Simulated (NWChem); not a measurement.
**BH$_{4}$ (charge −1): GW calculation (part 1 of 3)**

System: BH$_{4}$, charge −1, SMILES [BH4-].
Method: G0W0 (PBE)/cc-pVDZ, RKS (NWChem 7.3.0).

The geometry comes from this level: GFN2-xTB.

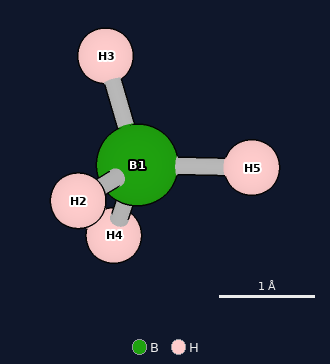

**Figure 1.** The structure as given in the input (ball-and-stick view, seen at a tilt; atoms are numbered from 1 in the order of the input). Bond lengths as drawn: B–H 1.23 Å.

Input
```
start bh4
memory total 2200 mb
charge -1

geometry units angstroms noautoz
  load bh4.xyz
end

basis spherical
  * library cc-pVDZ
end

basis "ri basis" spherical bse
  * library def2-universal-JKFIT
end

dft
  xc xpbe96 cpbe96
  grid medium
  convergence energy 1e-08
  direct
end

gw
  method analytic
  states alpha occ 2 vir 1
  rpa
end

task dft gw
```

File bh4.xyz
```
5

B      0.000100     0.000170    -0.000110
H      0.683660     0.997010     0.217690
H      0.726340    -0.988490    -0.067070
H     -0.600410     0.139700    -1.063360
H     -0.809690    -0.148380     0.912850
```

Hardware: 1 thread of Intel Xeon (Granite Rapids), 16 GiB of memory available, shared host.

Launch command:
```bash
nwchem bh4.nw > bh4.out
```

What the program printed
```
Northwest Computational Chemistry Package (NWChem) 7.3.0
             --------------------------------------------------------

           Job information
           ---------------

    nwchem branch   = 7.3.0
    use scalapack   = T
    input           = bh4.nw
    prefix          = bh4.
    data base       = ./bh4.db
    status          = startup
    nproc           =        1

           Memory information
           ------------------

    heap     =     72089596 doubles =      550.0 Mbytes
    stack    =     72089601 doubles =      550.0 Mbytes
    global   =    144179200 doubles =     1100.0 Mbytes (distinct from heap & stack)
    total    =    288358397 doubles =     2200.0 Mbytes
    verify   = yes
    hardfail = no

           Directory information
           ---------------------

  0 permanent = .
  0 scratch   = .

                                NWChem Input Module
                                -------------------

 Scaling coordinates for geometry "geometry" by  1.889725989
 (inverse scale =  0.529177249)

 C1  symmetry detected

                             Geometry "geometry" -> ""
                             -------------------------

 Output coordinates in angstroms (scale by  1.889725989 to convert to a.u.)

  No.       Tag          Charge          X              Y              Z
 ---- ---------------- ---------- -------------- -------------- --------------
    1 B                    5.0000     0.00007356    -0.00008289     0.00005701
    2 H                    1.0000     0.92398736    -0.04448235     0.80801312
    3 H                    1.0000    -1.06985687     0.04177817     0.60243006
    4 H                    1.0000     0.03009712    -1.00152960    -0.71183099
    5 H                    1.0000     0.11540457     1.00464824    -0.69889723

      Atomic Mass
      -----------

      B                 11.009310
      H                  1.007825

 Effective nuclear repulsion energy (a.u.)      10.1953370949

            Nuclear Dipole moment (a.u.)
            ----------------------------
        X                 Y               Z
 ---------------- ---------------- ----------------
     0.0000000000     0.0000000000     0.0000000000

            XYZ format geometry
            -------------------
     5
 geometry
 B                     0.00007356    -0.00008289     0.00005701
 H                     0.92398736    -0.04448235     0.80801312
 H                    -1.06985687     0.04177817     0.60243006
 H                     0.03009712    -1.00152960    -0.71183099
 H                     0.11540457     1.00464824    -0.69889723

 ==============================================================================
                                internuclear distances
 ------------------------------------------------------------------------------
       center one      |      center two      | atomic units |  angstroms
 ------------------------------------------------------------------------------
    2 H                |   1 B                |     2.32089  |     1.22816
    3 H                |   1 B                |     2.32164  |     1.22856
    4 H                |   1 B                |     2.32258  |     1.22906
    5 H                |   1 B                |     2.32315  |     1.22936
 ------------------------------------------------------------------------------
                         number of included internuclear distances:          4
 ==============================================================================

 ==============================================================================
                                 internuclear angles
 ------------------------------------------------------------------------------
        center 1       |       center 2       |       center 3       |  degrees
 ------------------------------------------------------------------------------
    2 H                |   1 B                |   3 H                |   109.50
    2 H                |   1 B                |   4 H                |   109.46
    2 H                |   1 B                |   5 H                |   109.45
    3 H                |   1 B                |   4 H                |   109.45
    3 H                |   1 B                |   5 H                |   109.43
    4 H                |   1 B                |   5 H                |   109.53
 ------------------------------------------------------------------------------
                            number of included internuclear angles:          6
 ==============================================================================

 Summary of "ao basis" -> "" (spherical)
 ------------------------------------------------------------------------------
       Tag                 Description            Shells   Functions and Types
 ---------------- ------------------------------  ------  ---------------------
 *                          cc-pVDZ                   on all atoms

 Summary of "ri basis" -> "" (spherical)
 ------------------------------------------------------------------------------
       Tag                 Description            Shells   Functions and Types
 ---------------- ------------------------------  ------  ---------------------
 *                    def2-universal-JKFIT            on all atoms

  pbe96 is a nonlocal functional; adding pw91lda local functional.

                                 NWChem GW Module
                                 ----------------

                                 NWChem DFT Module
                                 -----------------

                      Basis "ao basis" -> "ao basis" (spherical)
                      -----
  [basis functions not shown]

 Summary of "ao basis" -> "ao basis" (spherical)
 ------------------------------------------------------------------------------
       Tag                 Description            Shells   Functions and Types
 ---------------- ------------------------------  ------  ---------------------
 B                          cc-pVDZ                  6       14   3s2p1d
 H                          cc-pVDZ                  3        5   2s1p

 Summary of "ao basis" -> "ao basis" (spherical)
 ------------------------------------------------------------------------------
       Tag                 Description            Shells   Functions and Types
 ---------------- ------------------------------  ------  ---------------------
 B                          cc-pVDZ                  6       14   3s2p1d
 H                          cc-pVDZ                  3        5   2s1p

  Caching 1-el integrals
  itol2e modified to match energy
  convergence criterion.
  tol_rho modified to match energy
  convergence criterion.

            General Information
            -------------------
          SCF calculation type: DFT
          Wavefunction type:  closed shell.
          No. of atoms     :     5
          No. of electrons :    10
           Alpha electrons :     5
            Beta electrons :     5
          Charge           :    -1
          Spin multiplicity:     1
          Use of symmetry is: off; symmetry adaption is: off
          Maximum number of iterations:  50
          This is a Direct SCF calculation.
          AO basis - number of functions:    34
                     number of shells:    18
          Convergence on energy requested:  1.00D-08
          Convergence on density requested:  1.00D-05
          Convergence on gradient requested:  5.00D-04

              XC Information
              --------------
          PerdewBurkeErnzerhof Exchange Functional  1.000
            Perdew 1991 LDA Correlation Functional  1.000 local
           PerdewBurkeErnz. Correlation Functional  1.000 non-local

             Grid Information
             ----------------
          Grid used for XC integration:  medium
          Radial quadrature: Mura-Knowles
          Angular quadrature: Lebedev.
          Tag              B.-S. Rad. Rad. Pts. Rad. Cut. Ang. Pts.
          ---              ---------- --------- --------- ---------
          B                   0.85       49           7.0       434
          H                   0.35       45           7.0       434
          Grid pruning is: on
          Number of quadrature shells:   229
          Spatial weights used:  Erf1

          Convergence Information
          -----------------------
          Convergence aids based upon iterative change in
          total energy or number of iterations.
          Levelshifting, if invoked, occurs when the
          HOMO/LUMO gap drops below (HL_TOL):  1.00D-02
          DIIS, if invoked, will attempt to extrapolate
          using up to (NFOCK): 10 stored Fock matrices.

                    Damping( 0%)  Levelshifting(0.5)       DIIS
                  --------------- ------------------- ---------------
          dE  on:    start            ASAP                start
          dE off:    2 iters         50 iters            50 iters

      Screening Tolerance Information
      -------------------------------
          Density screening/tol_rho:  1.00D-11
          AO Gaussian exp screening on grid/accAOfunc:  18
          CD Gaussian exp screening on grid/accCDfunc:  20
          XC Gaussian exp screening on grid/accXCfunc:  20
          Schwarz screening/accCoul:  1.00D-09

      Superposition of Atomic Density Guess
      -------------------------------------

 Sum of atomic energies:         -26.53006271

 Renormalizing density from       9.00 to     10

      Non-variational initial energy
      ------------------------------

 Total energy =     -28.862231
 1-e energy   =     -60.117398
 2-e energy   =      21.059830
 HOMO         =      -0.044771
 LUMO         =       0.447298

   Time after variat. SCF:      0.1
   Time prior to 1st pass:      0.1

 Grid_pts file          = ./bh4.gridpts.0
 Record size in doubles =  12289        No. of grid_pts per rec  =   3070
 Max. records in memory =     37        Max. recs in file   = *********

           Memory utilization after 1st SCF pass:
           Heap Space remaining (MW):       38.08            38078412
          Stack Space remaining (MW):       72.09            72089260

   convergence    iter        energy       DeltaE   RMS-Dens  Diis-err    time
 ---------------- ----- ----------------- --------- --------- ---------  ------
 d= 0,ls=0.0,diis     1    -27.1233406481 -3.73D+01  2.87D-02  2.47D-01     0.3
 d= 0,ls=0.0,diis     2    -27.0993598996  2.40D-02  1.49D-02  4.48D-01     0.4
 d= 0,ls=0.0,diis     3    -27.1800134439 -8.07D-02  6.01D-04  2.36D-04     0.6
 d= 0,ls=0.0,diis     4    -27.1800605426 -4.71D-05  1.16D-04  1.26D-05     0.8
 d= 0,ls=0.0,diis     5    -27.1800637789 -3.24D-06  3.75D-06  1.56D-08     0.9
 d= 0,ls=0.0,diis     6    -27.1800637823 -3.42D-09  4.46D-07  6.94D-11     1.1

         Total DFT energy =      -27.180063782273
      One electron energy =      -57.930296800765
           Coulomb energy =       26.222403606372
    Exchange-Corr. energy =       -5.667507682803
 Nuclear repulsion energy =       10.195337094922

 Numeric. integr. density =       10.000000839674

     Total iterative time =      1.0s

                       DFT Final Molecular Orbital Analysis
                       ------------------------------------

 Vector    1  Occ=2.000000D+00  E=-6.191874D+00
              MO Center=  7.4D-05, -8.3D-05,  5.7D-05, r^2= 4.1D-02
   Bfn.  Coefficient  Atom+Function         Bfn.  Coefficient  Atom+Function
  ----- ------------  ---------------      ----- ------------  ---------------
     1      1.009405  1 B  s                  3     -0.035985  1 B  s
     2      0.025009  1 B  s

 Vector    2  Occ=2.000000D+00  E=-1.830857D-01
              MO Center=  7.9D-05, -1.1D-04,  7.1D-04, r^2= 1.5D+00
   Bfn.  Coefficient  Atom+Function         Bfn.  Coefficient  Atom+Function
  ----- ------------  ---------------      ----- ------------  ---------------
     2      0.314229  1 B  s                 15      0.181509  2 H  s
    20      0.181385  3 H  s                 25      0.181192  4 H  s
    30      0.181102  5 H  s                  3      0.160477  1 B  s
    16      0.086847  2 H  s                 21      0.086820  3 H  s
    26      0.086750  4 H  s                 31      0.086734  5 H  s

 Vector    3  Occ=2.000000D+00  E=-2.379997D-03
              MO Center=  7.7D-02,  3.3D-03,  4.2D-01, r^2= 1.8D+00
   Bfn.  Coefficient  Atom+Function         Bfn.  Coefficient  Atom+Function
  ----- ------------  ---------------      ----- ------------  ---------------
     4      0.341051  1 B  px                15      0.329604  2 H  s
    20     -0.268269  3 H  s                 16      0.244016  2 H  s
    21     -0.198703  3 H  s                  7      0.159321  1 B  px
     6      0.086166  1 B  pz                30     -0.053623  5 H  s
     5     -0.041849  1 B  py                 9      0.040245  1 B  pz

 Vector    4  Occ=2.000000D+00  E=-2.342876D-03
              MO Center=  4.3D-02, -1.6D-01, -4.1D-01, r^2= 1.8D+00
   Bfn.  Coefficient  Atom+Function         Bfn.  Coefficient  Atom+Function
  ----- ------------  ---------------      ----- ------------  ---------------
     5      0.345756  1 B  py                25     -0.338425  4 H  s
    30      0.255114  5 H  s                 26     -0.250792  4 H  s
    31      0.189067  5 H  s                  8      0.161577  1 B  py
     6      0.072457  1 B  pz                15      0.055838  2 H  s
    16      0.041343  2 H  s                  9      0.033847  1 B  pz

 Vector    5  Occ=2.000000D+00  E=-2.190212D-03
              MO Center= -1.2D-01,  1.6D-01, -1.7D-02, r^2= 1.9D+00
   Bfn.  Coefficient  Atom+Function         Bfn.  Coefficient  Atom+Function
  ----- ------------  ---------------      ----- ------------  ---------------
     6      0.335783  1 B  pz                30     -0.263989  5 H  s
    20      0.254746  3 H  s                 31     -0.195903  5 H  s
    21      0.188776  3 H  s                 15      0.160803  2 H  s
     9      0.157015  1 B  pz                25     -0.151836  4 H  s
    16      0.119104  2 H  s                 26     -0.112694  4 H  s

 Vector    6  Occ=0.000000D+00  E= 3.236624D-01
              MO Center= -3.2D-04,  4.2D-04, -1.9D-03, r^2= 5.1D+00
   Bfn.  Coefficient  Atom+Function         Bfn.  Coefficient  Atom+Function
  ----- ------------  ---------------      ----- ------------  ---------------
     3      4.218257  1 B  s                 31     -1.554599  5 H  s
    16     -1.544869  2 H  s                 21     -1.547791  3 H  s
    26     -1.552448  4 H  s                  2      0.224755  1 B  s
     1     -0.061430  1 B  s                 15      0.043514  2 H  s
    20      0.043269  3 H  s                 25      0.042741  4 H  s

 Vector    7  Occ=0.000000D+00  E= 3.435273D-01
              MO Center=  2.4D-02, -4.7D-02,  7.4D-03, r^2= 4.3D+00
   Bfn.  Coefficient  Atom+Function         Bfn.  Coefficient  Atom+Function
  ----- ------------  ---------------      ----- ------------  ---------------
     9      1.930442  1 B  pz                31      1.696368  5 H  s
    21     -1.522516  3 H  s                 16     -0.995006  2 H  s
    26      0.793891  4 H  s                  7     -0.516479  1 B  px
     8     -0.494280  1 B  py                 6      0.211182  1 B  pz
    30      0.123909  5 H  s                 20     -0.109792  3 H  s
```

The NWChem run behind this (5 atoms in its input) took 2 s of wall time on one thread of Intel Xeon 6975P-C (Granite Rapids). The machine was shared, so the time is rough.
